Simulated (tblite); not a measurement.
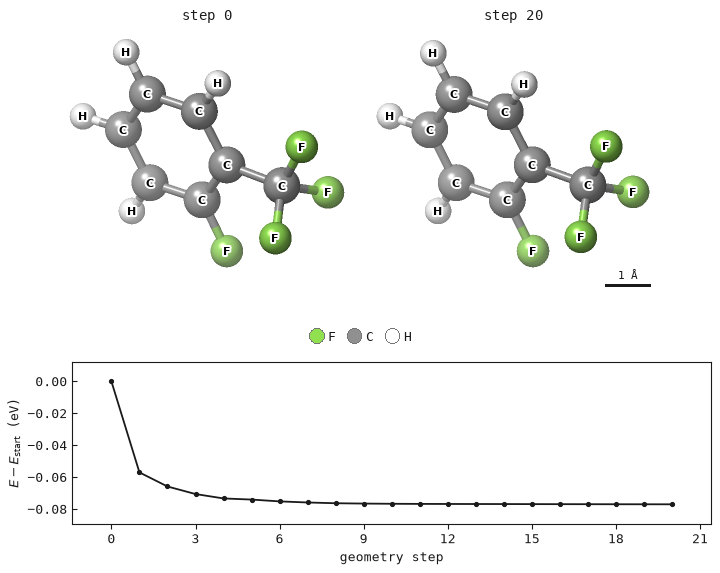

First and last geometry of a relaxation of C7H4F4, with the history of the run. The picture is a ball-and-stick view, seen from a free direction.

Method: GFN2-xTB geometry optimisation, gas phase in tblite 0.8.0. 

### Read the history and describe the run.

It converged. The largest move after the best rigid fit is that of an F atom, 0.042 Å. Largest moves by element: F 0.042 Å, H 0.035 Å, C 0.021 Å. Near-neighbour distances that change, for instance: C–F 1.377 → 1.342 Å, C–C 1.406 → 1.383 Å, C–H 1.093 → 1.078 Å, C–C 1.493 → 1.505 Å. The energy falls by 0.077 eV in 20 geometry steps. The run took 0.13 s on 2 threads of Intel(R) Xeon(R) CPU @ 2.60GHz, on a shared host.
